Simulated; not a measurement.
## One crystal, many levels of theory: GaN (honeycomb bilayer)

What gap does each level of theory give for GaN (honeycomb bilayer), and in what time?

Main program and level: unnamed code; density functionals, hybrids and G0W0, plane waves, PAW.

## (1) Starting point

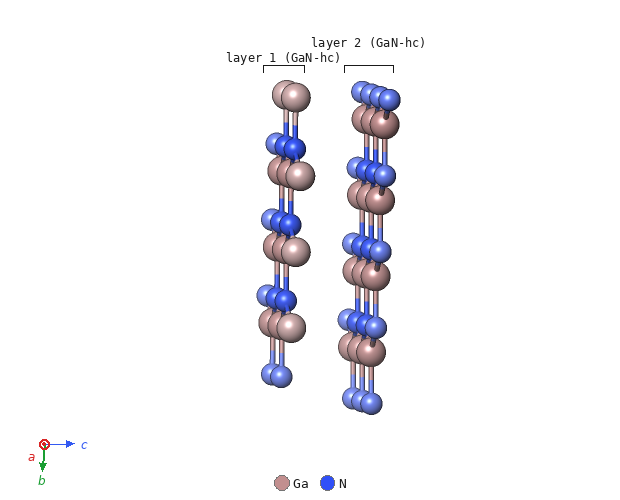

The cell as given, from the side, with the c axis across the page (gallium pink, nitrogen blue). 2×3×1 cells are drawn. Some periodic images of atoms are drawn too.

The cell holds 4 atoms: 2 Ga and 2 N. Its edges and angles: a = 3.211 Å, b = 3.211 Å, c = 29.400 Å, α = 90.0°, β = 90.0°, γ = 120.0°. Regions: layer 1 (GaN-hc), 2 atoms (1 Ga and 1 N); layer 2 (GaN-hc), 2 atoms (1 Ga and 1 N). Vacuum lies along c.

The structure was relaxed with PBE-D3(BJ). The runs that relaxed it are not among those shown. The Coulomb interaction is cut off across the vacuum.

The logs state that the PAW files were generated under PBE.

## (2) PBE on the 9×9×1 mesh

Levels along a band path and on the mesh show where this functional puts the band edges.

This step: DFT, PBE, plane waves, PAW; PAW set soft_1.

input.yaml reads:

```yaml
crystal:
  lattice:
    - [3.2113904918, 0.0, 0.0]
    - [-1.6056952459, 2.7811457474, 0.0]
    - [0.0, 0.0, 29.4]
  atoms:
    - { symbol: Ga, position: [0.3333333333, 0.6666666667, 0.4485857969] }
    - { symbol: "N", position: [0.6666666667, 0.3333333333, 0.4473506236] }
    - { symbol: Ga, position: [0.0, 0.0, 0.5521986251] }
    - { symbol: "N", position: [0.3333333333, 0.6666666667, 0.5526493764] }
  periodic: [true, true, false]
kpoints:
  mp_grid: { grid: [9, 9, 1] }
  band_path:
    path:
      - [0, 0, 0]
      - [0.5, 0, 0]
      - [0.3333333333333, 0.3333333333333, 0]
      - [0, 0, 0]
    npoints: 10
hamiltonian:
  xc: pbe
  pseudopotentials: { kind: paw, paw: { folder: soft_1 } }
scf:
  occupations: { method: fermi_dirac, width: 0.02 }
  n_extra_bands: 5
output:
  eigenvalues: true
  write_density: true
  write_potential: true
  elf: true
  volumetric_format: npy
```

Started as:

```bash
$ dft run input.yaml --threads 4 --pin off --max-ram 17510MiB --backend cpu --events-out ev --progress --plain --runs-dir out
```

Numbers of over 12 decimals in the logs are rounded to 6 here.

The program printed:

```text
scf.n_extra_bands = 5 over 18 filled bands (N_el = 36.0): the run solves 23 bands
Engine: dft, aarch64-unknown-linux-gnu
Pseudopotentials: kind: paw
Pseudopotential: Ga, paw, valence charge 13, recommended cutoff 420 eV (normal), soft_1/Ga.paw
Pseudopotential: N, paw, valence charge 5, recommended cutoff 420 eV (normal), soft_1/N.paw
Functional definition: PBE
  parameter kappa = 0.804
  parameter beta = 0.066725
  exchange = pbe_x(kappa = kappa, mu = beta*pi^2/3)
  correlation = pbe_c(beta = beta)
Crystal: 4 atoms, lattice volume = 262.582 Å³
Basis set: ecut = 420 eV, 5223 PW (Γ)
Bands: 23, of which v1, the nominal top of the filled ones, is band 18 counted from 1 (17 counted from 0)
Symmetry: 6 space group operations
Space group: P3m1 (ITA 156), of the structure as read, at distance tolerance 6.4e-5 Å
k-points: 12 of 81 (time reversal used)
Non-local potential: Ga, projectors of the file, l = 0: 2, l = 1: 2, l = 2: 3, l = 3: 1
Non-local potential: N, projectors of the file, l = 0: 2, l = 1: 2, l = 2: 1
PAW form: soft (Blöchl's): semilocal exchange-correlation on the pseudo side does not see the compensation charge
PAW one-centre angular grid: Ga, 590 points (default); XC on 64 Gauss nodes
PAW one-centre angular grid: N, 110 points (default); XC on 64 Gauss nodes
Initial density: superposition of atomic densities (neutral atoms: chi_scale 0, normalization atom)
Initial wavefunctions: pseudopotential atomic-orbital guess
Functional: x = pbe(κ = 0.804, μ = 0.219515), c = pbe(β = 0.066725)
SCF iter   1: F=—  HF=-8339.604780 eV  |F-HF|=—  |Δ(HF+E_count)|=         —  Δρ=7.51e-2  dr2=1.86e1  ethr=3.10e-3  ⟨swp⟩=10.8  Hψ=1835  notcnv=0
preconditioner: auto → Resta (q_TF=auto, 1.959 Å⁻¹)  ε∞=1.8  [insulator: Δε(μ)=3.787 eV  Ē_g=15.734 eV  σ=0.020 eV  W_gap=1.00  n_scr=18 (ndim 8)  ℏωp=13.7 eV  f_vac=0.742  D(μ)=0.00/eV (n_scr^D=0)  ε∞_Penn≈1.8  vacuum switching on, ρ_ref=1.8e-2 e/Å³]
SCF iter   2: F=—  HF=-8335.071002 eV  |F-HF|=—  |Δ(HF+E_count)|=    4.53e0  Δρ=3.85e-2  dr2=2.45e0  ethr=3.10e-3  ⟨swp⟩=4.5  Hψ=805  notcnv=0  defer=12
SCF iter   3: F=—  HF=-8334.471910 eV  |F-HF|=—  |Δ(HF+E_count)|=   5.99e-1  Δρ=1.19e-2  dr2=2.18e-1  ethr=3.10e-3  ⟨swp⟩=3.9  Hψ=718  notcnv=0  defer=12
SCF iter   4: F=—  HF=-8334.472234 eV  |F-HF|=—  |Δ(HF+E_count)|=   3.24e-4  Δρ=3.87e-3  dr2=2.17e-2  ethr=6.05e-4  ⟨swp⟩=4.7  Hψ=624  notcnv=0  defer=12
SCF iter   5: F=—  HF=-8334.451814 eV  |F-HF|=—  |Δ(HF+E_count)|=   2.04e-2  Δρ=8.89e-4  dr2=1.61e-3  ethr=6.03e-5  ⟨swp⟩=3.0  Hψ=689  notcnv=0  defer=12
SCF iter   6: F=—  HF=-8334.451524 eV  |F-HF|=—  |Δ(HF+E_count)|=   2.90e-4  Δρ=3.05e-4  dr2=4.95e-4  ethr=4.46e-6  ⟨swp⟩=3.8  Hψ=605  notcnv=0  defer=12
SCF iter   7: F=—  HF=-8334.451462 eV  |F-HF|=—  |Δ(HF+E_count)|=   6.22e-5  Δρ=1.37e-4  dr2=7.49e-5  ethr=1.37e-6  ⟨swp⟩=3.0  Hψ=421  notcnv=0  defer=12
SCF iter   8: F=—  HF=-8334.451403 eV  |F-HF|=—  |Δ(HF+E_count)|=   5.96e-5  Δρ=4.33e-5  dr2=5.59e-6  ethr=2.08e-7  ⟨swp⟩=2.8  Hψ=476  notcnv=0  defer=12
SCF iter   9: F=—  HF=-8334.451405 eV  |F-HF|=—  |Δ(HF+E_count)|=   2.71e-6  Δρ=2.65e-5  dr2=2.40e-6  ethr=1.55e-8  ⟨swp⟩=2.6  Hψ=442  notcnv=0  defer=12
SCF iter  10: F=—  HF=-8334.451405 eV  |F-HF|=—  |Δ(HF+E_count)|=   1.45e-7  Δρ=5.37e-6  dr2=1.11e-7  ethr=6.67e-9  ⟨swp⟩=3.1  Hψ=508  notcnv=0  defer=12
SCF iter  11: F=-8334.451405 eV  HF=-8334.451405 eV  |F-HF|=2.06e-8  |Δ(HF+E_count)|=   2.17e-8  Δρ=2.32e-6  dr2=2.41e-8  ethr=2.78e-10  ⟨swp⟩=14.1  Hψ=1485  notcnv=0
SCF 1 converged in 11 iterations: F = -8334.451405 eV  dr2 = 2.41e-8
[...]
NSCF: frozen V_eff on 31 k-points
WARN: The output density's exchange-correlation potential varies sharply where the density is thin. Do not read a vacuum level from v_tot or v_xc, or from such a field of the output density. On a cell that repeats whose density bears no net charge and no dipole along the vacuum's axis use v_es (v_loc + v_h of the components); under efield.dipole_correction with no amplitude use v_es + v_field, which holds any externa [...]
SCF converged after 11 iterations
Free energy (F): -8334.451405 eV
Harris-Foulkes:  -8334.451405 eV  (|F-HF|=2.06e-8)
Internal energy: -8334.451405 eV  (E = F + TS)
E sigma→0 (E₀):  -8334.451405 eV
Fermi energy:    -4.332996 eV
--- Per-component energies (eV) ---
  E_band       = -542.573216
  E_kinetic    = 477.405701
  E_local      = -75916.343403  (includes V_loc(G=0)·N_el)
  E_nonlocal   = -111.685337
  E_hartree    = 38065.995350
  E_xc         = -242.874735
  E_vxc        = -259.152944  (∫ρ·V_xc dr)
  E_paw        = -4245.004309  (= ΣΔE_a)
  E_vpaw       = -864.784762  (= ΣTr[D̂ρ^β])
  E_aug_tail   = 0.001305  (compensation charges beyond the density's cutoff)
  E_ewald      = 33638.054023
  E_smearing   = -0.000000  (= −TS)
  E_closure    = 0.000000  (closes the sum)
  Σ components = -8334.451405   (vs F -8334.451405, Δ=0.00e0)
--- Band table (eV; the first three rows and the last of 12) ---
  k-point 0: bands = [... 14 lower, -5.9625, -5.9625, -5.4308, -5.4308, -3.4970, -2.1163 (-2.1163°), -0.6215 (-0.6328°), -0.0180, ... 1 higher]
  k-point 1: bands = [... 14 lower, -6.7155, -6.3465, -6.2098, -5.6737, -2.7200, -1.5085 (-1.5085°), -0.3470 (-0.3594°), 0.2357, ... 1 higher]
  k-point 2: bands = [... 14 lower, -7.8537, -6.7818, -6.3013, -6.2369, -1.6443, -0.7318 (-0.7318°), 0.1840 (0.1817°), 0.8065, ... 1 higher]
  k-point 11: bands = [... 14 lower, -9.9094, -9.4017, -5.8106, -5.1844, -0.8383, 0.1560, 1.5832, 2.3877, ... 1 higher]
  ° read free of the cell's end (the report's vacuum.weakly_bound_levels)
```

Wall time 8.1 s (4 threads of Arm Neoverse N1, shared host); peak memory 0.5 GiB.

Numbers from this step:

```yaml
filled_bands: 18
gap: 1.687 eV
valence_top_at: K
conduction_bottom_at: Γ
least_direct_gap: 1.934 eV
cell_height: 29.4 Å
thickness_between_outer_atoms: 3.096 Å
ionisation_potential_top_face: 4.878 eV
electron_affinity_top_face: 3.191 eV
```

Over mesh and path the gap is 1.687 eV, from k = (0.333, 0.333, 0.000) to k = Γ. The least direct gap found is 1.934 eV, at k = Γ. The program's warnings for this run: xc potential rough in thin density.

## (3) PBE+SOC on the 9×9×1 mesh

This run has two-component orbitals with spin-orbit coupling.

This step: DFT, PBE with spin-orbit coupling, plane waves, PAW; PAW set soft_1.

input.yaml, the sections that differ from step 2:

```yaml
kpoints:
  mp_grid: { grid: [9, 9, 1] }
  band_path:
    path: [[0.0, 0.0, 0.0], [0.5, 0.0, 0.0], [0.3333333333, 0.3333333333, 0.0]]
    npoints: 1
hamiltonian:
  xc: pbe
  pseudopotentials: { kind: paw_fr, paw: { folder: soft_1 } }
scf:
  occupations: { method: fixed }
  n_extra_bands: 10
magnetization:
  noncollinear: true
  spin_orbit: true
# crystal, output: as in step 2
```

The program printed:

```text
[...]
non-collinear run that drives no moment, with spin-orbit: no starting moment large enough to seed its density (crystal.atoms[].spin), no starting occupations that ask for one, no magnetisation constraint and no magnetic field, so the semilocal B_xc is pinned to zero
Crystal: 4 atoms, lattice volume = 262.582 Å³
Basis set: ecut = 420 eV, 5223 PW (Γ)
Bands: 46, of which v1, the nominal top of the filled ones, is band 36 counted from 1 (35 counted from 0)
Symmetry: 6 space group operations + 6 with time reversal
[...]
k-points: 12 of 81 (time reversal used)
Projection manifold: j_resolved (fully-relativistic pseudo-atomic orbitals)
[...]
site 1: m = (+0.0000, +0.0000, +0.0000) μB, |m| = 0.0000 μB  (R = 0.76 Å)
  site 2: m = (+0.0000, +0.0000, +0.0000) μB, |m| = 0.0000 μB  (R = 0.76 Å)
  site 3: m = (+0.0000, +0.0000, +0.0000) μB, |m| = 0.0000 μB  (R = 0.76 Å)
Free energy (F): -8334.612308 eV
[...]
Internal energy: -8334.612308 eV  (E = F + TS)
E sigma→0 (E₀):  -8334.612308 eV
Fermi energy:    -5.181245 eV
[...]
--- Band table (eV; the first three rows and the last of 12) ---
  k-point 0: bands = [... 32 lower, -5.4372, -5.4372, -5.4252, -5.4252, -3.4970, -3.4970, -2.1162 (-2.1162°), -2.1162 (-2.1162°), ... 6 higher]
  k-point 1: bands = [... 32 lower, -6.2104, -6.2101, -5.6741, -5.6739, -2.7203, -2.7201, -1.5090 (-1.5090°), -1.5082 (-1.5082°), ... 6 higher]
  k-point 2: bands = [... 32 lower, -6.3046, -6.3031, -6.2358, -6.2353, -1.6454, -1.6439, -0.7331 (-0.7331°), -0.7311 (-0.7312°), ... 6 higher]
  k-point 11: bands = [... 32 lower, -5.8144, -5.8077, -5.1879, -5.1812, -0.8409, -0.8395, 0.1534, 0.1546, ... 6 higher]
  ° read free of the cell's end (the report's vacuum.weakly_bound_levels)
[key lines of the parts left out:]
SCF converged after 10 iterations
Magnetization: |M| = 0.0000 μB,  M = (+0.0000, +0.0000, +0.0000) μB
```

The job ended after 32 s (4 threads; peak memory 1.3 GiB; 2 min of CPU time).

Numbers from this step:

- gap: 1.684 eV
- valence top at: K
- conduction bottom at: Γ
- least direct gap: 1.928 eV
- cell height: 29.4 Å
- thickness between outer atoms: 3.096 Å
- ionisation potential (top face): 4.875 eV
- electron affinity (top face): 3.190 eV

Over mesh and listed points the gap is 1.684 eV, from k = (0.333, 0.333, 0.000) to k = Γ. The least direct gap found is 1.928 eV, at k = Γ. PBE+SOC against PBE: 1.684 − 1.687 = −0.003 eV, with the same mesh, set of files (read in its fully relativistic form for the spin-orbit run) and cutoff, and both edges at the same k points. The spin-orbit run sees mesh and listed points alone, so its gap is an upper bound: the coupling can move an edge off these points, the more so as this crystal has no centre of inversion, and the change over the zone, its sign included where it is small, is not known. The program's warnings for this run: xc potential rough in thin density.

## (4) HSE06 on the 6×6×1 mesh

HSE06 mixes in a quarter of exact exchange at short range.

This step: DFT, HSE06, plane waves, PAW; PAW set soft_1.

input.yaml, the sections that differ from step 3:

```yaml
kpoints:
  mp_grid: { grid: [6, 6, 1] }
  band_path:
    path: [[0.0, 0.0, 0.0], [0.5, 0.0, 0.0], [0.3333333333, 0.3333333333, 0.0]]
    npoints: 1
hamiltonian:
  xc: hse06
  pseudopotentials: { kind: paw, paw: { folder: soft_1 } }
scf:
  occupations: { method: fixed }
  n_extra_bands: 5
# crystal, output: as in step 3
# magnetization: removed
```

The program printed:

```text
[...]
davidson cushion auto → on  (no smearing: the cushion is to keep the highest requested band from converging to the state above it; pin scf.eigensolver.cushion to override)
Crystal: 4 atoms, lattice volume = 262.582 Å³
Basis set: ecut = 420 eV, 5223 PW (Γ)
Bands: 23, of which v1, the nominal top of the filled ones, is band 18 counted from 1 (17 counted from 0)
[... 1 set-up line as in the run before ...]
[...]
k-points: 7 of 36 (time reversal used)
[...]
k-point 0: bands = [... 14 lower, -6.6489, -6.6489, -6.0932, -6.0932, -2.9631, -1.4799, -0.4237, 0.1977, ... 1 higher]
  k-point 1: bands = [... 14 lower, -8.0073, -7.2705, -7.1930, -6.6271, -1.6524, -0.5613, 0.2371, 0.7813, ... 1 higher]
  k-point 2: bands = [... 14 lower, -8.1358, -8.0312, -7.5568, -6.4934, -0.2813, -0.0537, 0.8392, 1.7211, ... 1 higher]
  k-point 6: bands = [... 14 lower, -10.8611, -10.3321, -6.5297, -5.9038, -0.2453, 0.8156, 2.4893, 3.3989, ... 1 higher]
  the weakly bound empty levels are not read free of the cell's end (exact_exchange)
[key lines of the parts left out:]
Free energy (F): -8335.237304 eV
Fermi energy:    -5.903804 eV
```

Wall time 84 s (4 threads); peak memory 2.9 GiB; 5.1 min of CPU time.

Numbers from this step:

```yaml
gap: 2.941 eV
valence_top_at: K
conduction_bottom_at: Γ
least_direct_gap: 3.130 eV
ionisation_potential_top_face: 5.580 eV
electron_affinity_top_face: 2.639 eV
exact_exchange_fraction: 0.25
```

Over mesh and listed points the gap is 2.941 eV, from k = (0.333, 0.333, 0.000) to k = Γ. The least direct gap found is 3.130 eV, at k = Γ. HSE06 against PBE: 2.941 − 1.687 = +1.254 eV. The runs also differ in mesh (9×9×1 and 6×6×1), so how much of this comes from the functional alone is not known. The program's warnings for this run: xc potential rough in thin density.

## (5) G0W0@PBE, 6×6×1 mesh, 387 empty bands, screening to 75 eV, PAW set soft_1 files

G0W0 replaces the xc potential by a self-energy built once from the orbitals of the start. Levels are corrected in the window of bands that the input names, at points of the mesh.

This step: G0W0 on PBE, plane waves, PAW; PAW set soft_1.

input.yaml reads:

```yaml
crystal:
  lattice:
    - [3.2113904918, 0.0, 0.0]
    - [-1.6056952459, 2.7811457474, 0.0]
    - [0.0, 0.0, 29.4]
  atoms:
    - { symbol: Ga, position: [0.3333333333, 0.6666666667, 0.4485857969] }
    - { symbol: "N", position: [0.6666666667, 0.3333333333, 0.4473506236] }
    - { symbol: Ga, position: [0.0, 0.0, 0.5521986251] }
    - { symbol: "N", position: [0.3333333333, 0.6666666667, 0.5526493764] }
  periodic: [true, true, false]
kpoints:
  mp_grid: { grid: [6, 6, 1] }
hamiltonian:
  xc: pbe
  pseudopotentials: { kind: paw, paw: { folder: soft_1 } }
scf:
  occupations: { method: fixed }
  convergence: { dr2_threshold: 1.0e-10 }
gw:
  n_empty_bands: 387
  ecut_chi: 75.0
  qp_bands: [v2, c2]
  qp_kpoints: band_edges
  screening: { model: contour_deformation }
```

The program printed:

```text
[...]
Crystal: 4 atoms, lattice volume = 262.582 Å³
Basis set: ecut = 420 eV, 5223 PW (Γ)
Bands: 22, of which v1, the nominal top of the filled ones, is band 18 counted from 1 (17 counted from 0)
[... 1 set-up line as in the run before ...]
[...]
k-points: 7 of 36 (time reversal used)
[...]
1    20     -1.0726    -8.2528    -3.0162   -12.2306  0.7865    -0.0860    -0.1110  root
[...]
6    17     -5.8062   -20.9010     3.2017   -17.0007  0.7288    -6.5198    -6.5047  root
     6    18     -5.1791   -21.1117     3.3056   -17.1046  0.7269    -5.8964    -5.8806  root
     6    19     -0.8364    -5.9182    -3.8126   -10.4070  0.7844    -0.1470    -0.1603  root
     6    20      0.1584    -6.2166    -3.8579   -10.8404  0.7809     0.9424     0.9244  root
[key lines of the parts left out:]
SCF converged after 13 iterations
Free energy (F): -8334.444305 eV
Fermi energy:    -5.179098 eV
```

Run time: 4.4 min. Hardware: 4 threads; peak memory 3.2 GiB.

This step gave:

```
bands summed                                    : 405
plane waves in the screening matrix             : 365
G0W0 gap over the corrected points              : 3.242 eV
k of the valence top                            : 0.3333, 0.3333, 0
k of the conduction bottom                      : 0, 0, 0
starting gap on the mesh                        : 1.686 eV
Z at the valence top                            : 0.7269
Z at the conduction bottom                      : 0.7911
least direct G0W0 gap over the corrected points : 3.500 eV
```

Over 6 of 7 irreducible mesh points the G0W0 gap is 3.242 eV, from k = (0.333, 0.333, 0.000) to k = Γ. The PBE gap of this run on the mesh is 1.686 eV. The two states that bound the G0W0 gap lie that far apart at the start, so the correction of the gap is 3.242 − 1.686 = +1.556 eV.

## (6) Gap and time by level

Each gap is the least one over the points named; times are wall times on shared hosts, not benchmarks. A G0W0 time includes the run's own self-consistent start. Runs with listed points see these and the mesh alone, so an edge that moves elsewhere is missed. Rows marked * are further runs, not shown as steps, whose inputs differ from the G0W0 step on the same start in the columns given; solver thresholds can differ too.

```
    level   mesh       files, cutoff  bands summed, screening                          points  gap (eV)            valence top  conduction bottom  least direct gap (eV)     time
      PBE  9×9×1  soft_1 PAW, 420 eV                        -                   mesh and path     1.687  (0.333, 0.333, 0.000)                  Γ                  1.934    8.1 s
  PBE+SOC  9×9×1  soft_1 PAW, 420 eV                        -          mesh and listed points     1.684  (0.333, 0.333, 0.000)                  Γ                  1.928     32 s
    HSE06  6×6×1  soft_1 PAW, 420 eV                        -          mesh and listed points     2.941  (0.333, 0.333, 0.000)                  Γ                  3.130     84 s
G0W0@PBE*  6×6×1  soft_1 PAW, 420 eV               174, 41 eV  6 of 7 irreducible mesh points     3.113  (0.333, 0.333, 0.000)                  Γ                  3.317     51 s
 G0W0@PBE  6×6×1  soft_1 PAW, 420 eV               405, 75 eV  6 of 7 irreducible mesh points     3.242  (0.333, 0.333, 0.000)                  Γ                  3.500  4.4 min
```

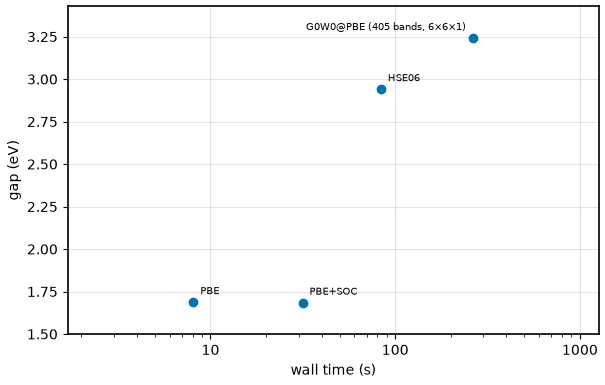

Gap against wall time for the runs shown as steps.

## (7) Summary of results

```json
{"PBE, over mesh and path": "1.687 eV", "PBE+SOC, over mesh and listed points": "1.684 eV", "HSE06, over mesh and listed points": "2.941 eV", "G0W0@PBE (405 bands, 6×6×1), over 6 of 7 irreducible mesh points": "3.242 eV", "known limits": "finite bands, screening cutoff and k mesh; no spin-orbit coupling in G0W0; d shells not analysed"}
```

**Reading.** The rows run from 1.684 eV (PBE+SOC) to 3.242 eV (G0W0@PBE (405 bands, 6×6×1)). They differ in mesh, bands and screening cutoff of G0W0 and the points over which the gap was sought as well as in level, so only pairs that share these are like for like. PBE+SOC against PBE: 1.684 − 1.687 = −0.003 eV, with the same mesh, set of files (read in its fully relativistic form for the spin-orbit run) and cutoff, and both edges at the same k points. The spin-orbit run sees mesh and listed points alone, so its gap is an upper bound: the coupling can move an edge off these points, the more so as this crystal has no centre of inversion, and the change over the zone, its sign included where it is small, is not known. G0W0@PBE (405 bands, 6×6×1) moves the gap of its own start on the mesh by 3.242 − 1.686 = +1.556 eV, between the same two levels. Both edges that PBE shows over mesh and path lie at k points where levels were corrected. Levels at other points were not corrected, so a lower G0W0 gap elsewhere in the zone is not ruled out. What spin-orbit coupling does to the G0W0 levels was not computed, so no sum with the G0W0 gap is formed. For G0W0@PBE: from 174 bands and 41 eV to 405 bands and 75 eV the gap moves by 3.242 − 3.113 = +0.129 eV; bands and screening cutoff rise together, so their parts are not told apart. Two runs can't test a law of convergence, so the limit is not known. The G0W0 runs are scalar-relativistic. One-shot GW is known to converge slowly in bands for compounds with shallow d shells. The cell holds Ga; the filling of the d shell and its place against the gap were not analysed here. No pair of G0W0 runs that differ in the mesh alone is shown (6×6×1 is a supercell whose nearest images lie 19 Å apart), so the error from the mesh is not known here. G0W0 is shown with one set of atomic data (soft_1 PAW), so the error from the files is not known here.

[Paths, hosts, dates, memory and timing lines, banners, echoed tables and standing remarks are left out of the program output.]

[Logs are printed without paths, hosts, clocks, repeated set-up lines and the standing remarks that a program may print on its own settings, such as how far it seeks lower states.]

[Runs of the session that timed out or met a known fault of the program may be left out.]

[Cells called generated may have been cut or substituted from an entry of the Crystallography Open Database or the Materials Project.]

[Hosts, paths, dates, database ids (printed as entryN), source tags and the programs' standing remarks are cut or masked in the printed files.]
